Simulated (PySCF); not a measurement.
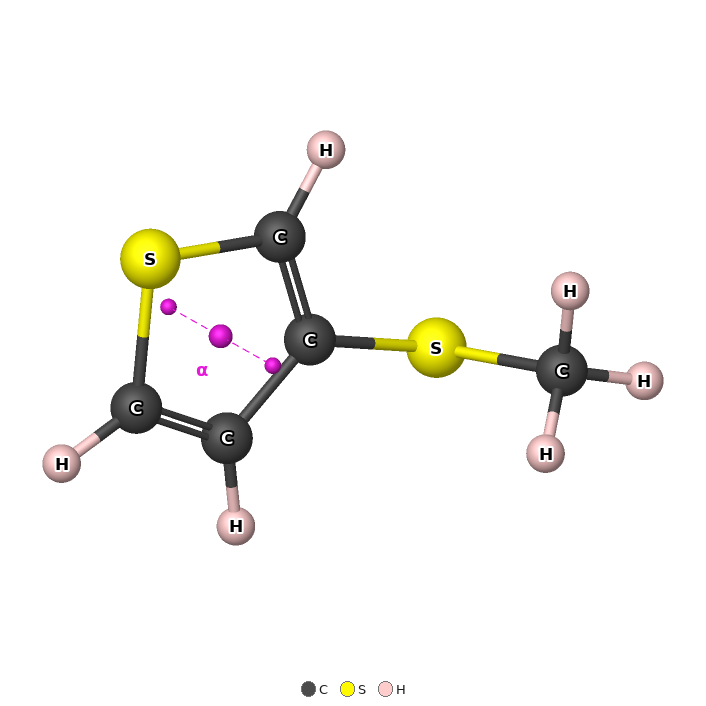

The small points mark where nucleus-independent chemical shifts (NICS) were computed: at the centre of each lettered ring and 1 Å above and below it. Geometry: an image of a reaction path computed with GFN2-xTB, not a minimum. Properties computed with GIAO PBE0/pcSseg-1 NMR shielding, non-relativistic, gas phase (PySCF 2.14.0).

Give NICS(0), NICS(1) and the out-of-plane component NICS(1)zz for each ring (means of the two sides).

```csv
ring,members,NICS(0),NICS(1),NICS(1)zz
α,C4S,−12.6,−11.4,−26.6
```

Values in ppm.

Question. What do the values say about the ring currents?

Answer. Ring α: diatropic, as in an aromatic ring. NICS is one index among several.

Timing: the PBE0/pcSseg-1 NMR shielding run behind this (13 atoms in its input) needed 34 s of wall time on one thread of Arm Neoverse N1, with a peak memory of 0.79 GiB. The host was shared, so the time is rough.
